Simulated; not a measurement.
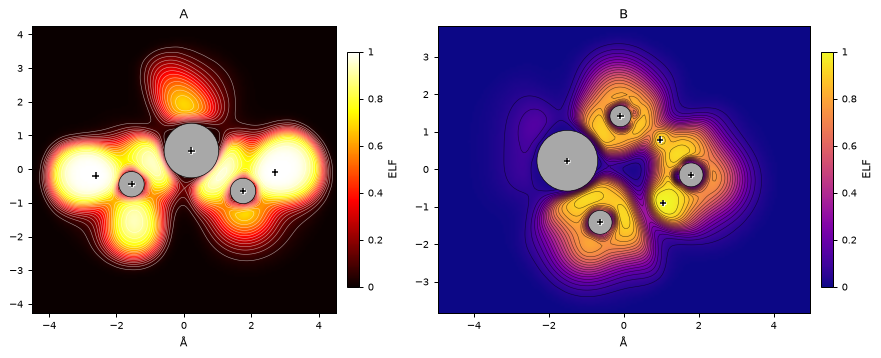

The ELF of 2 systems, each on a plane through atoms (crosses mark nuclei in the plane; grey discs cover the cores).

Level of theory: RKS PBE0-D4/def2-TZVPP.

System 1: C2H8AlFO···HF, the plane of atoms C2, Al1 and C3. A transition-state structure; geometry: PBE0-D4/def2-TZVP.

```xyz
15

Al   -0.3414    0.3736   -0.1892
C     1.5397   -0.3223    0.1828
C    -1.2203   -0.5885   -1.6336
O    -0.2690    2.0744   -0.0542
H    -0.6171   -0.1642    2.0990
F    -1.3331   -0.1515    1.3665
H     1.0076   -0.1225    1.6528
F     0.5876   -0.1490    2.6095
H     2.3722   -0.0722    0.8542
H     1.8513    0.2043   -0.7322
H     1.6001   -1.3933   -0.0213
H    -0.7173   -0.4204   -2.5909
H    -2.2591   -0.2675   -1.7585
H    -1.2356   -1.6688   -1.4607
H    -0.9656    2.6679   -0.3240
```

System 2: AlH9N2O3, the plane of atoms Al1, O2 and H7. A transition-state structure; geometry: PBE0-D4/def2-TZVP.

```xyz
15

Al   -0.5327   -0.2467   -0.9588
O    -0.5067   -1.1837    0.6359
O     0.1034   -1.4880   -1.9855
O    -2.0831    0.4483   -1.2488
H     0.8934    0.9306    1.1277
N     0.6078    1.1860   -0.5851
H     0.1563   -0.5615    1.4695
N     0.8054    0.3538    2.0251
H    -0.2529   -2.1002    0.5055
H    -0.0031   -1.4477   -2.9328
H    -2.8654   -0.0953   -1.3084
H     1.4890    1.1672   -1.0845
H     0.1851    2.0855   -0.7830
H     1.7137    0.0945    2.3873
H     0.2896    0.8571    2.7358
```

Which map belongs to which system?

Panel A is system 1, C2H8AlFO···HF: the plane holds Al, C and H. Panel B is system 2, AlH9N2O3: the plane holds Al, O, H and N. O2···H7 (1.23 Å): the ELF peaks at about 0.90 between the atoms.

Timing: of two timed runs behind this (PBE0-D4/def2-TZVPP; inputs of 15 atoms), the shorter took 1.4 s of wall time and the longer 6.5 s, on one NVIDIA H100 GPU, with 4 threads of AMD EPYC 7R13. Launch command of the longer: `dft run in.yaml --threads 4 --pin off --events-out ev --progress --plain --max-ram 66560MiB --backend cuda --devices 0, --max-vram 37GiB`. The hosts and some GPUs were shared, and the program was a development build.
